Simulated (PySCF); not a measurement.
Consider C₅H₉F₂ (doublet).

Input file:

```
{"job": {"kind": "epr", "basis": "pcH-1"}, "charge": 0, "multiplicity": 2}
F      3.373218    -0.037289     0.506276
C      2.068565     0.301238     0.813215
C      1.152182    -0.046410    -0.285719
C     -0.036146     0.767677    -0.612956
C     -1.284887    -0.089653    -0.874511
C     -1.718554    -0.831540     0.381200
F     -2.113356     0.060840     1.350724
H      1.844809    -0.247232     1.746849
H      2.060891     1.376029     1.033696
H      1.389139    -0.910469    -0.882336
H     -0.244879     1.470299     0.196743
H      0.150894     1.361078    -1.520152
H     -2.102409     0.551831    -1.207380
H     -1.079211    -0.824618    -1.653400
H     -0.890984    -1.409129     0.806193
H     -2.576871    -1.483708     0.190148
```

Run with:

```sh
OMP_NUM_THREADS=1 python probes_run.py task.json out
```

Geometry: GFN2-xTB.

The calculation used UKS B3LYP, pcH-1 on C F H, non-relativistic, mean-field spin-orbit, GIAO (PySCF 2.14.0, density-fitted response routines).

**What will maps of the electron density, electron localisation function and spin density show?**

C–F (1.38 Å): the density is about 2 e/Å³ at the midpoint, with its minimum of 1.6 e/Å³ about 0.5 Å from C; the ELF peaks at about 0.85 between the atoms: a polar covalent bond.
C–C (1.47 Å): ρ is about 1.8 e/Å³ halfway; the ELF peaks at about 0.95 between the atoms: a covalent bond.
The unpaired spin (1 electron) lies mostly on C3 (about 0.7), in electrons by Hirshfeld's partition.

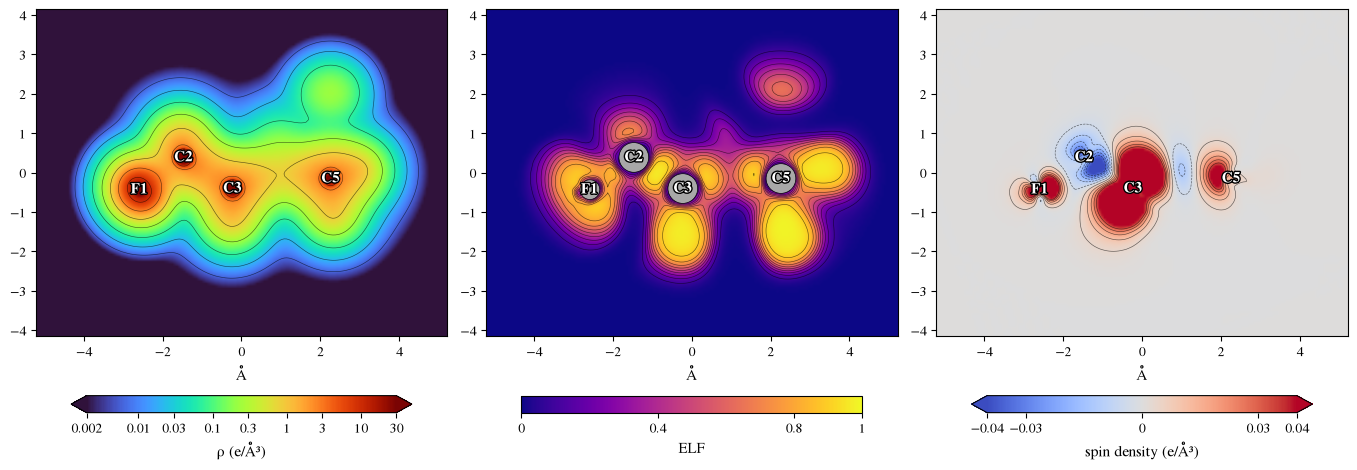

Computed electron density, electron localisation function and spin density on the plane of atoms F1, C2 and C3, in this order. Grey discs cover the atomic cores in the ELF map. 

Time and hardware: the PySCF run behind this (16 atoms in its input) took 80 s of wall time on one thread of AMD EPYC, with a peak memory of 0.97 GiB. The host was shared with other jobs, which can slow a run.
